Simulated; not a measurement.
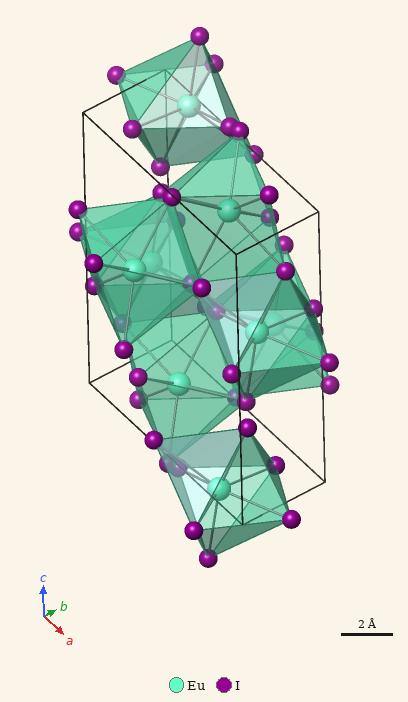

*The structure as given in the input (polyhedral view of the cell of the calculation, seen slightly off an axis; polyhedra are completed across the faces of the cell). An atom can appear more than once, as a periodic image.*

## EuI2: single-point calculation (part 1 of 2)

EuI2 (P2₁/c, 24 atoms in the cell), computed with DFT PBEsol+U, scalar-relativistic, plane waves, PAW, Ueff = 6 eV on Eu f, spin-polarised.

The structure was built on a prototype by a generator; it need not be a known phase. It belongs to a series of runs on one base structure; here: all 8 sites taken by Eu. Figures and captions count atoms from 1; the log counts them from 0 in places.

## The input
```yaml
crystal:
  lattice:
    - [-6.3257866924, 0.0, -7.7685903517]
    - [7.5222476322, 8.1406331168, 0.048249622]
    - [7.5222476322, -8.1406331168, 0.048249622]
  atoms:
    - { symbol: Eu, position: [0.8071182054, 0.0749449531, 0.0206102073], spin: 7.62 }
    - { symbol: Eu, position: [0.8071182054, 0.5749449531, 0.5206102073], spin: 7.62 }
    - { symbol: Eu, position: [0.6928817946, 0.4793897927, 0.9250550469], spin: 7.62 }
    - { symbol: Eu, position: [0.6928817946, 0.9793897927, 0.4250550469], spin: 7.62 }
    - { symbol: Eu, position: [0.1928817946, 0.4250550469, 0.4793897927], spin: 7.62 }
    - { symbol: Eu, position: [0.1928817946, 0.9250550469, 0.9793897927], spin: 7.62 }
    - { symbol: Eu, position: [0.3071182054, 0.0206102073, 0.5749449531], spin: 7.62 }
    - { symbol: Eu, position: [0.3071182054, 0.5206102073, 0.0749449531], spin: 7.62 }
    - { symbol: I, position: [0.7103271526, 0.0982912446, 0.7089790874] }
    - { symbol: I, position: [0.7103271526, 0.5982912446, 0.2089790874] }
    - { symbol: I, position: [0.7896728474, 0.7910209126, 0.9017087554] }
    - { symbol: I, position: [0.7896728474, 0.2910209126, 0.4017087554] }
    - { symbol: I, position: [0.2896728474, 0.4017087554, 0.7910209126] }
    - { symbol: I, position: [0.2896728474, 0.9017087554, 0.2910209126] }
    - { symbol: I, position: [0.2103271526, 0.7089790874, 0.5982912446] }
    - { symbol: I, position: [0.2103271526, 0.2089790874, 0.0982912446] }
    - { symbol: I, position: [0.5049592022, 0.3494801952, 0.5777343658] }
    - { symbol: I, position: [0.5049592022, 0.8494801952, 0.0777343658] }
    - { symbol: I, position: [0.9950407978, 0.4222656342, 0.1505198048] }
    - { symbol: I, position: [0.9950407978, 0.9222656342, 0.6505198048] }
    - { symbol: I, position: [0.4950407978, 0.1505198048, 0.9222656342] }
    - { symbol: I, position: [0.4950407978, 0.6505198048, 0.4222656342] }
    - { symbol: I, position: [0.0049592022, 0.0777343658, 0.3494801952] }
    - { symbol: I, position: [0.0049592022, 0.5777343658, 0.8494801952] }
basis:
  ecutwfc: 420
kpoints:
  mp_grid: { grid: [2, 2, 2] }
hamiltonian:
  xc: pbesol
  hubbard: { sites: [{ species: Eu, l: f, u_eff: 6.0 }] }
scf:
  occupations: { method: gaussian, width: 0.02 }
  lower_state_search: "off"
output:
  forces: true
  stress: true
  eigenvalues: true
  populations: true
magnetization:
  spin_polarized: true
```

Run on 8 threads of Arm Neoverse V2, 24 GiB of memory available, shared host.

Command:
```bash
dft run input.yaml --threads 8 --pin off --max-ram 14336MiB --backend cpu --events-out ev --progress --plain --runs-dir out
```

## What the program printed
```
Eu: projections on atomic orbitals take those of the free atom [Kr 4d10] 4f7 5s2 5p6 5d0 6s2, of charge +0.00 (hamiltonian.pseudopotentials.projection_atoms); the dataset's partial waves leave at most 1.0e-3 of an orbital's norm unspanned inside its sphere
I: projections on atomic orbitals take those of the free atom [Kr] 4d10 5s2 5p5, of charge +0.00 (hamiltonian.pseudopotentials.projection_atoms); the dataset's partial waves leave at most 9.4e-6 of an orbital's norm unspanned inside its sphere
Engine: dft, aarch64-unknown-linux-gnu
Pseudopotentials: kind: paw
Pseudopotential: Eu, paw, valence charge 17, recommended cutoff 420 eV (normal), Eu.paw
Pseudopotential: I, paw, valence charge 17, recommended cutoff 420 eV (normal), I.paw
Functional definition: PBEsol
  exchange = pbesol_x
  correlation = pbesol_c
Crystal: 24 atoms, lattice volume = 946.463 Å³
Basis set: ecut = 420 eV, 18481 PW (Γ), exchange–correlation on 144×150×150 points (8 copies of the dense FFT grid, shifted against one another)
Bands: 282, of which v1, the nominal top of the filled ones, is band 204 counted from 1 (203 counted from 0)
Symmetry: 8 space group operations
Space group: P21/c (ITA 14), of the structure as read, at distance tolerance 9.8e-5 Å
Magnetic group: BNS 14.75 (UNI 82), of the structure as read, at distance tolerance 9.8e-5 Å
k-points: 6 of 8
Non-local potential: Eu, projectors of the file, l = 0: 3, l = 1: 2, l = 2: 2, l = 3: 3
Non-local potential: I, projectors of the file, l = 0: 2, l = 1: 2, l = 2: 2, l = 3: 2
PAW form: soft (Blöchl's): semilocal exchange-correlation on the pseudo side does not see the compensation charge
PAW frozen core: Eu, regenerated for the run's functional, and the local potential with it (the file was generated under x = pbe(κ = 0.804, μ = 0.2195149727645171), c = pbe(β = 0.06672455060314922))
PAW frozen core: I, regenerated for the run's functional, and the local potential with it (the file was generated under x = pbe(κ = 0.804, μ = 0.2195149727645171), c = pbe(β = 0.06672455060314922))
PAW one-centre angular grid: Eu, 590 points (default); XC on 64 Gauss nodes
PAW one-centre angular grid: I, 590 points (default); XC on 64 Gauss nodes
Initial density: superposition of atomic densities (chi_scale 0.1, normalization cell)
Starting moments: Σ|m| = 60.96 μB on 8 of 24 sites
Initial wavefunctions: pseudopotential atomic-orbital guess
Functional: x = pbesol(κ = 0.804, μ = 0.12345679012345678), c = pbesol(β = 0.046)
SCF iter   1: F=—  HF=-188256.299560 eV  |F-HF|=—  |Δ(HF+E_count)|=         —  Δρ=1.81e-1 (↑1.81e-1 ↓1.33e-1)  dr2=2.41e1  dr2_m=2.13e2  M=56.000 μB ∫|m|=59.697 μB  β_m=1.00  ethr=3.10e-3  ⟨swp⟩=6.7  Hψ=13103  notcnv=0  defer=7
preconditioner: auto → Resta (q_TF=auto, 2.371 Å⁻¹)  ε∞=3.7  [insulator: Δε(μ)=2.336 eV  Ē_g=10.506 eV  σ=0.020 eV  W_gap=1.00  n_scr=216 (ndim 8)  ℏωp=17.4 eV  f_vac=0.048  D(μ)=0.00/eV (n_scr^D=0)  ε∞_Penn≈3.7]
spin=Collinear: Resta preconditioning applied to the charge; magnetization (m = ρ↑ − ρ↓) channel mixes plain (no charge-response kernel on spin).
SCF iter   2: F=—  HF=-188209.692352 eV  |F-HF|=—  |Δ(HF+E_count)|=    4.66e1  Δρ=3.33e-2 (↑3.33e-2 ↓1.30e-2)  dr2=5.57e0  dr2_m=4.24e0  M=56.000 μB ∫|m|=57.975 μB  β_m=1.00  ethr=3.10e-3  ⟨swp⟩=4.2  Hψ=6921  notcnv=0  defer=530
SCF iter   3: F=—  HF=-188227.561893 eV  |F-HF|=—  |Δ(HF+E_count)|=    1.79e1  Δρ=6.90e-3 (↑6.90e-3 ↓2.94e-3)  dr2=8.65e-1  dr2_m=6.80e-2  M=56.000 μB ∫|m|=57.438 μB  β_m=1.00  ethr=1.36e-3  ⟨swp⟩=4.8  Hψ=8034  notcnv=0  defer=527
SCF iter   4: F=—  HF=-188247.246837 eV  |F-HF|=—  |Δ(HF+E_count)|=    1.97e1  Δρ=4.50e-3 (↑4.50e-3 ↓1.64e-3)  dr2=1.10e-1  dr2_m=6.76e-2  M=56.000 μB ∫|m|=57.268 μB  β_m=0.30  ethr=2.12e-4  ⟨swp⟩=5.1  Hψ=6312  notcnv=0  defer=527
SCF iter   5: F=—  HF=-188260.096303 eV  |F-HF|=—  |Δ(HF+E_count)|=    1.28e1  Δρ=3.32e-3 (↑1.77e-3 ↓3.32e-3)  dr2=2.30e-2  dr2_m=5.24e-2  M=56.000 μB ∫|m|=57.241 μB  β_m=0.30  ethr=2.71e-5  ⟨swp⟩=3.6  Hψ=5998  notcnv=0  defer=527
Mixer restart at iter 5: flushing history
spin-set hold released at iteration 5 (site moments contracting): the magnetisation degrees of freedom join the quasi-Newton model from the next iteration; the mixer history was flushed
SCF iter   6: F=—  HF=-188264.907395 eV  |F-HF|=—  |Δ(HF+E_count)|=    4.81e0  Δρ=3.37e-3 (↑2.34e-3 ↓3.37e-3)  dr2=1.09e-2  dr2_m=6.83e-2  M=56.000 μB ∫|m|=57.205 μB  β_m=0.62  ethr=5.65e-6  ⟨swp⟩=3.2  Hψ=6201  notcnv=0  defer=527
SCF iter   7: F=—  HF=-188269.639671 eV  |F-HF|=—  |Δ(HF+E_count)|=    4.73e0  Δρ=1.21e-3 (↑1.21e-3 ↓1.08e-3)  dr2=6.79e-4  dr2_m=1.13e-2  M=56.000 μB ∫|m|=57.161 μB  β_m=0.75  ethr=2.68e-6  ⟨swp⟩=3.8  Hψ=7638  notcnv=0  defer=527
SCF iter   8: F=—  HF=-188269.656595 eV  |F-HF|=—  |Δ(HF+E_count)|=   1.69e-2  Δρ=5.31e-4 (↑5.31e-4 ↓2.30e-4)  dr2=8.96e-4  dr2_m=1.21e-3  M=56.000 μB ∫|m|=57.166 μB  β_m=0.78  ethr=1.66e-7  ⟨swp⟩=2.9  Hψ=4992  notcnv=0  defer=523
SCF iter   9: F=—  HF=-188269.656874 eV  |F-HF|=—  |Δ(HF+E_count)|=   2.79e-4  Δρ=1.81e-4 (↑1.81e-4 ↓8.94e-5)  dr2=5.05e-4  dr2_m=3.20e-5  M=56.000 μB ∫|m|=57.175 μB  β_m=0.60  ethr=1.66e-7  ⟨swp⟩=2.4  Hψ=4751  notcnv=0  defer=523
SCF iter  10: F=—  HF=-188269.656651 eV  |F-HF|=—  |Δ(HF+E_count)|=   2.23e-4  Δρ=3.88e-5 (↑3.88e-5 ↓3.42e-5)  dr2=4.68e-5  dr2_m=1.12e-6  M=56.000 μB ∫|m|=57.173 μB  β_m=0.80  ethr=1.24e-7  ⟨swp⟩=2.0  Hψ=4569  notcnv=0  defer=523
SCF iter  11: F=—  HF=-188269.657236 eV  |F-HF|=—  |Δ(HF+E_count)|=   5.85e-4  Δρ=4.21e-6 (↑4.21e-6 ↓4.16e-6)  dr2=1.69e-6  dr2_m=2.63e-9  M=56.000 μB ∫|m|=57.174 μB  β_m=0.90  ethr=1.15e-8  ⟨swp⟩=2.0  Hψ=4377  notcnv=0  defer=523
SCF iter  12: F=—  HF=-188269.657238 eV  |F-HF|=—  |Δ(HF+E_count)|=   1.82e-6  Δρ=2.31e-6 (↑2.31e-6 ↓1.63e-6)  dr2=1.87e-7  dr2_m=1.42e-8  M=56.000 μB ∫|m|=57.174 μB  β_m=0.95  ethr=4.14e-10  ⟨swp⟩=2.0  Hψ=4705  notcnv=0  defer=523
SCF iter  13: F=-188269.657238 eV  HF=-188269.657238 eV  |F-HF|=2.56e-9  |Δ(HF+E_count)|=   2.14e-7  Δρ=7.60e-7 (↑7.60e-7 ↓3.90e-7)  dr2=1.17e-8  dr2_m=8.07e-10  M=56.000 μB ∫|m|=57.174 μB  ethr=2.45e-11  ⟨swp⟩=20.5  Hψ=23815  notcnv=0
SCF 1 converged in 13 iterations: F = -188269.657238 eV  dr2 = 1.17e-8
  greatest PAW one-centre occupation: 1.000 electrons in one spin orbital (limit 2), on the Eu atom at site 7 (counted from 0), in its partial waves of l = 0
```

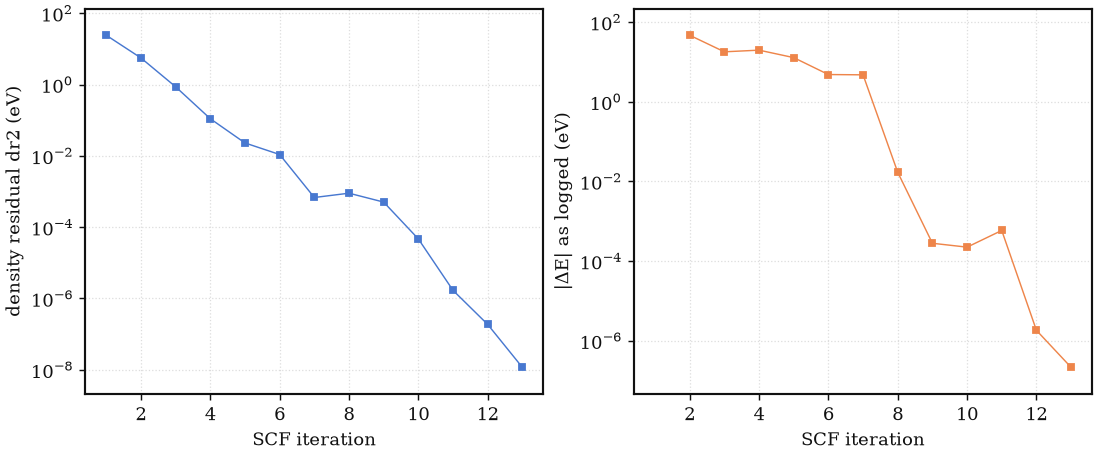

*Convergence of the self-consistent field: density residual dr2 and size of the energy change against the SCF iteration.*

The residual falls almost steadily, with no more than small rises.

```
SCF converged after 13 iterations
Magnetization: 56.0000 μB (232.0000 up, 176.0000 down)
Absolute magnetization: 57.1770 μB (∫|ρ↑−ρ↓|, with the PAW one-centre terms)
Spin contamination: 0.0685 ħ² per cell (⟨S²⟩ above its minimum at these occupations)
Per-site moments (μB) at R_I (Å): [(6.926522103733285, 1.326646845858803), (6.926522103733285, 1.326646845858803), (6.926522103733291, 1.3266468458588023), (6.92652210373329, 1.3266468458588023), (6.926522103733286, 1.326646845858803), (6.926522103733289, 1.3266468458588032), (6.9265221037332925, 1.3266468458588028), (6.926522103733291, 1.3266468458588025), (-0.0293381218154152, 1.3266468458588023), (-0.029338121815414828, 1.3266468458588023), (-0.02933812181541179, 1.326646845858803), (-0.029338121815413103, 1.326646845858803), (-0.029338121815414172, 1.3266468458588025), (-0.029338121815414498, 1.3266468458588028), (-0.029338121815415112, 1.326646845858803), (-0.029338121815415428, 1.3266468458588032), (-0.031945613021674445, 1.3622187768570302), (-0.03194561302167467, 1.36221877685703), (-0.031945613021675444, 1.36221877685703), (-0.03194561302167602, 1.3622187768570297), (-0.031945613021675597, 1.3622187768570304), (-0.031945613021674306, 1.36221877685703), (-0.03194561302167423, 1.3622187768570302), (-0.03194561302167423, 1.36221877685703)]
Free energy (F): -188269.657238 eV
Harris-Foulkes:  -188269.657238 eV  (|F-HF|=2.56e-9)
Internal energy: -188269.657238 eV  (E = F + TS)
E sigma→0 (E₀):  -188269.657238 eV
Fermi energy:    7.714334 eV
--- Per-component energies (eV) ---
  E_band       = -6452.077993
  E_kinetic    = 5820.574100
  E_local      = -49919.897848  (includes V_loc(G=0)·N_el)
  E_nonlocal   = 2474.298417
  E_hartree    = 23770.417382
  E_xc         = -3429.258038
  E_vxc        = -3657.671944  (∫ρ·V_xc dr)
  E_hubbard    = 0.483056  (on-site DFT+U / exact-exchange correction)
  E_vhub       = -167.120346  (the Hubbard potential's part of the band-sum identity)
  E_paw        = -126137.972647  (= ΣΔE_a)
  E_vpaw       = -8543.085515  (= ΣTr[D̂ρ^β])
  E_aug_tail   = 0.000240  (compensation charges beyond the density's cutoff)
  E_ewald      = -40859.590822
  E_core_change = 11.288922  (= ΣΔE_core)
  E_smearing   = -0.000000  (= −TS)
  E_closure    = -0.000000  (closes the sum)
  Σ components = -188269.657238   (vs F -188269.657238, Δ=0.00e0)
--- Forces (eV/Å), atoms counted from 1 ---
  atom   1  Eu     0.00200501     0.00025540    -0.00010351
  atom   2  Eu     0.00200501     0.00025540    -0.00010351
  atom   3  Eu    -0.00200501     0.00025540     0.00010351
  atom   4  Eu    -0.00200501     0.00025540     0.00010351
  atom   5  Eu    -0.00200501    -0.00025540     0.00010351
  atom   6  Eu    -0.00200501    -0.00025540     0.00010351
  atom   7  Eu     0.00200501    -0.00025540    -0.00010351
  atom   8  Eu     0.00200501    -0.00025540    -0.00010351
  atom   9  I     -0.00077425    -0.00111033    -0.00025812
  atom  10  I     -0.00077425    -0.00111033    -0.00025812
  atom  11  I      0.00077425    -0.00111033     0.00025812
  atom  12  I      0.00077425    -0.00111033     0.00025812
  atom  13  I      0.00077425     0.00111033     0.00025812
  atom  14  I      0.00077425     0.00111033     0.00025812
  atom  15  I     -0.00077425     0.00111033    -0.00025812
  atom  16  I     -0.00077425     0.00111033    -0.00025812
  atom  17  I     -0.00045255    -0.00190670    -0.00007179
  atom  18  I     -0.00045255    -0.00190670    -0.00007179
  atom  19  I      0.00045255    -0.00190670     0.00007179
  atom  20  I      0.00045255    -0.00190670     0.00007179
  atom  21  I      0.00045255     0.00190670     0.00007179
  atom  22  I      0.00045255     0.00190670     0.00007179
  atom  23  I     -0.00045255     0.00190670    -0.00007179
  atom  24  I     -0.00045255     0.00190670    -0.00007179
  max |Σ_I F_I| component: 1.30e-18 eV/Å
--- Stress (GPa, compression-positive) ---
       -0.000726      -0.000000       0.002761
       -0.000000      -0.006401      -0.000000
        0.002761      -0.000000       0.001713
  P = ⅓ Tr σ = -0.0018 GPa (-0.018 kbar)
--- Band table (eV; the first three rows and the last of 12) ---
  k-point 0 ↑: bands = ["-37.6617", "-37.6616", "-37.6616", "-37.6616", "-37.6614", "-37.6614", "-37.6614", "-37.6613", "-37.6531", "-37.6531", ... 72 levels left out ..., "-33.1259", "-33.1259", "-33.1259", "-33.1259", "-33.1256", "-33.1255", "-12.0630", "-12.0606", "-12.0606", "-12.0560", "-12.0528", "-12.0499", "-12.0499", "-12.0332", "-12.0244", "-12.0189", "-12.0189", "-12.0149", "-12.0145", "-12.0116", "-12.0111", "-12.0111", "-12.0068", "-12.0063", "-12.0031", "-12.0031", "-11.9953", "-11.9927", "-11.9927",
      "-11.9913", "-5.8243", "-5.4734", "-5.4734", "-5.4001", "-5.3514", "-5.3514", "-5.3029", "-5.1679", "-5.0611", "-5.0611", "-5.0507", "-5.0066", "-4.9892", "-4.9892", "-4.9848", "-4.9685", "2.9310", "2.9756", "3.1008", "3.3095", "3.3095", "3.3217", "3.4122", "3.4122", "3.5672", "3.7486", "3.7859", "3.8522", "3.8522", "3.9798", "3.9798", "4.0657", "4.0711", "4.0711", "4.1981", "4.2162", "4.3925", "4.3925", "4.3993",
      "4.3993", "4.3998", "4.5149", "4.5539", "4.6766", "4.7368", "4.7368", "4.7882", "4.8710", "4.8722", "4.9120", "4.9430", "4.9430", "4.9621", "4.9621", "4.9760", "5.0804", "5.0804", "5.0891", "5.0891", "5.1143", "5.1241", "5.1429", "5.2177", "5.2504", "5.3510", "5.3586", "5.3639", "5.3639", "5.3665", "5.3665", "5.3666", "5.3693", "5.3695", "5.3710", "5.3757", "5.3760", "5.3771", "5.3810", "5.3810",
      "5.3823", "5.3823", "5.3934", "5.3957", "5.3957", "5.4093", "5.4096", "5.4205", "5.4205", "5.4229", "5.4264", "5.4569", "5.4600", "5.4600", "5.4634", "5.4736", "5.4931", "5.4931", "5.5099", "5.5099", "5.5396", "5.5610", "5.5922", "5.5922", "5.6066", "5.6066", "5.6386", "5.6647", "5.6647", "5.6753", "5.6836", "5.7513", "5.7726", "5.7735", "5.7735", "5.8660", "5.8660", "6.0584", "6.0907", "6.1249",
      "6.1872", "9.4473", "9.6053", "9.6053", "9.7974", "9.7980", "9.9216", "9.9216", "10.0241", "10.0644", "10.1915", "10.2274", "10.2274", "10.3478", "10.3864", "10.3888", "10.3888", "10.4950", "10.7757", "10.7767", "10.7767", "10.8910", "10.9107", "11.0022", "11.0022", "11.1057", "11.1058", "11.1058", "11.1490", "11.3112", "11.3676", "11.3676", "11.3738", "11.3947", "11.5733", "11.6063", "11.6575", "11.7392", "11.7392", "11.9055",
      "11.9232", "11.9232", "12.2541", "12.2541", "12.2675", "12.4267", "12.5266", "12.6272", "12.6272", "12.8789", "12.9680"]
```

Time and hardware: the PBEsol+U single point behind this (24 atoms in its input) took 73 s on 8 threads of Arm Neoverse V2. The machine was shared, and the program was a development build.
